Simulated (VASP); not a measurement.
# Band structure of Janus MoSSe bilayer

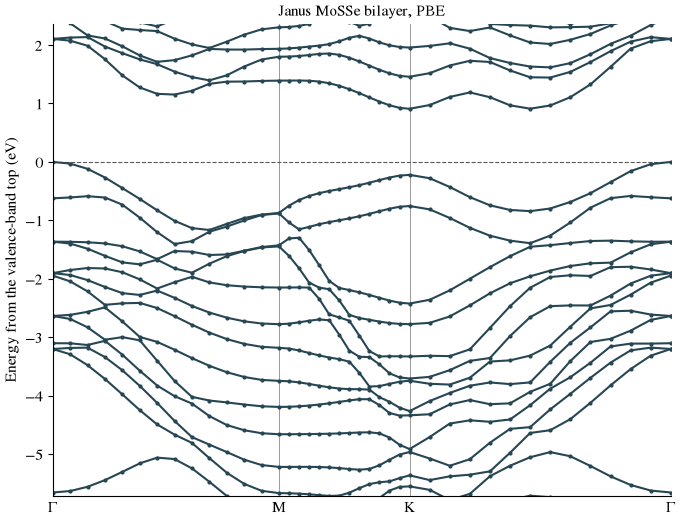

Janus MoSSe bilayer; a = 3.214 Å in the plane. These bands were taken from a PBE calculation by VASP (a plane-wave cutoff of 350 eV and 12 × 12 × 1 k-points). Dots are the computed points. Zero is the top of the valence band.

On the lines shown, the highest filled state is at Γ, the lowest empty one at K. That makes an indirect gap of 0.91 eV. Vertical transitions start at 1.13 eV, at K. Another minimum, between K and Γ (about 46 % of the way from K), lies only 1 meV higher. PBE as a rule gives too small a gap, so the measured one is probably larger. Spin–orbit coupling isn't included.

```
point  highest filled (eV)  lowest empty (eV)  difference (eV)
    Γ                 0.00               2.11             2.11
    M                −0.87               1.39             2.26
    K                −0.22               0.91             1.13
```

Measured cost: 17 s on 4 MPI ranks of AMD EPYC 9R45 (Zen 5), shared host (VASP, SCF and bands, PBE+D3(BJ), MoSeS, 6 atoms, k-mesh 12×12×1, cutoff 350 eV).
